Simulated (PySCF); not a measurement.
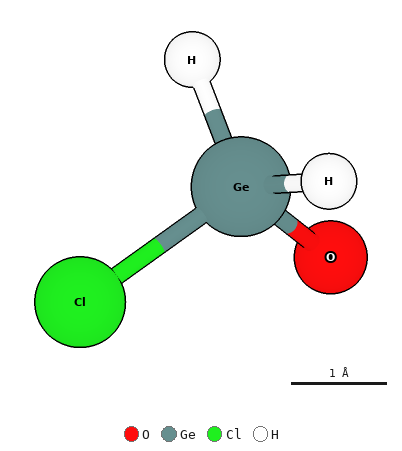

Figure 1. The input geometry (ball-and-stick view, seen at a tilt). Sticks mark near contacts. Bond lengths as drawn: Cl–Ge 2.14 Å, Ge–H 1.53 Å and Ge–O 1.78 Å.

# Run report: GeH2ClO, excited-state calculation

System: GeH2ClO, multiplicity 2, SMILES [O][GeH2][Cl].
Method: CASSCF/pc-0, ROHF (PySCF 2.14.0).

The geometry comes from this level: PBE0-D4/def2-TZVP.

Input (job.py)
```python
import numpy
from pyscf import gto, scf, mcscf
from pyscf import df

mol = gto.M(
    atom='geometry.xyz',
    symmetry=True,
    spin=1,
    verbose=3,
    charge=0,
    max_memory=1860,
    basis='pc-0',
)

mf = scf.ROHF(mol)
mf = mf.density_fit(auxbasis=df.aug_etb(mol, beta=2.0))
mf.conv_tol = 1e-07
mf = mf.newton()
mf.kernel()

uhf = scf.addons.convert_to_uhf(mf)
uhf.kernel(uhf.make_rdm1(uhf.stability()[0], uhf.mo_occ))
noons, natorbs = mcscf.addons.make_natural_orbitals(uhf)
print('natural occupations', numpy.round(noons[:40], 4))
cas = mcscf.CASSCF(mf, 3, 3)
cas.fix_spin_(ss=0.75)
cas = cas.state_average_([1 / 2] * 2)
cas.kernel(natorbs)
states = list(cas.e_states)
etot = states[0]
print('E(%s) = %.9f' % ('CASSCF', etot))

roots = (numpy.array(states[1:]) - states[0]) * 27.211386
print('state  energy (Eh)  excitation (eV)')
for i, e in enumerate(states):
    print('%3d %16.8f %9.4f' % (i, e, (e - states[0]) * 27.211386))
```

File geometry.xyz
```
5

O     -0.272400    -0.591800     1.625500
Ge     0.123700    -0.081200    -0.034500
Cl    -1.347100     1.290100    -0.778900
H      0.081000    -1.343800    -0.899000
H      1.464600     0.653000     0.045400
```

Launched with:
```bash
OMP_NUM_THREADS=1 python job.py
```

Log
```
converged SCF energy = -2608.8064313786
<class 'pyscf.df.df_jk.DFUHF'> wavefunction is stable in the internal stability analysis
converged SCF energy = -2608.8074211915  <S^2> = 0.75508935  2S+1 = 2.0050829
natural occupations [2.0000e+00 2.0000e+00 2.0000e+00 2.0000e+00 2.0000e+00 2.0000e+00
 2.0000e+00 2.0000e+00 2.0000e+00 2.0000e+00 2.0000e+00 2.0000e+00
 2.0000e+00 2.0000e+00 2.0000e+00 2.0000e+00 2.0000e+00 2.0000e+00
 2.0000e+00 2.0000e+00 2.0000e+00 2.0000e+00 2.0000e+00 2.0000e+00
 2.0000e+00 1.9999e+00 1.9997e+00 1.9996e+00 1.9983e+00 1.0000e+00
 1.7000e-03 4.0000e-04 3.0000e-04 1.0000e-04 0.0000e+00 0.0000e+00
 0.0000e+00 0.0000e+00 0.0000e+00 0.0000e+00]
CASSCF energy = -2608.80836822435
CASCI E = -2608.80836822435  E(CI) = -3.73269029720268  S^2 = 0.7500000
CASCI state-averaged energy = -2608.80836822435
CASCI energy for each state
  State 0 weight 0.5  E = -2608.81692023146 S^2 = 0.7500000
  State 1 weight 0.5  E = -2608.79981621724 S^2 = 0.7500000
E(CASSCF) = -2608.816920231
state  energy (Eh)  excitation (eV)
  0   -2608.81692023    0.0000
  1   -2608.79981622    0.4654
```

Results in brief

```tsv
quantity	value
outcome	converged
total energy	−2608.816920 hartree
SCF energy	−2608.806431 hartree
CASSCF energy	−2608.816920 hartree
correlation energy	−0.010489 hartree
basis functions	48
⟨S²⟩	0.750
hardware	1 thread of Arm Neoverse V1, 24 GiB of memory available, shared host
wall time	16 s
peak memory	0.14 GiB
```

Remarks

Settings chosen away from the usual ones: tied set to false; conv set to 1e-07.
